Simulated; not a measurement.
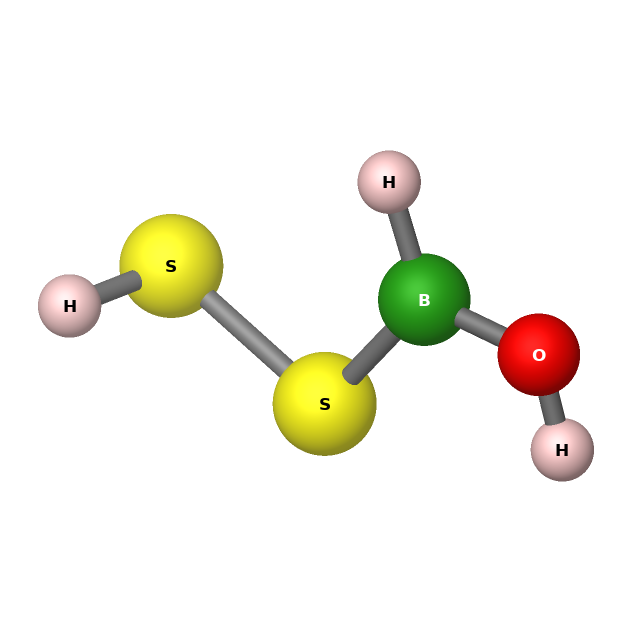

Ball-and-stick drawing of a structure. Every bond is drawn as one stick, whatever its order.

The geometry was computed by an optimisation with PBE0-D4/def2-TZVP. No frequency run is at hand to confirm it as a minimum.

Which formula does it have?

Answer. BH3OS2, 7 atoms: 1 boron, 3 hydrogen, 1 oxygen and 2 sulfur.

What is the point group of this geometry?

Answer. C1.

How many sets of symmetry-equivalent atoms are there?

Answer. 7: 1 O, 1 B, 1 S, 1 S, 1 H, 1 H, 1 H.

The PBE0-D4/def2-TZVP run behind this (7 atoms in its input) needed 27 s of wall time on 2 threads of Arm Neoverse V2. The host was shared, so the time is rough. The program was a development build.
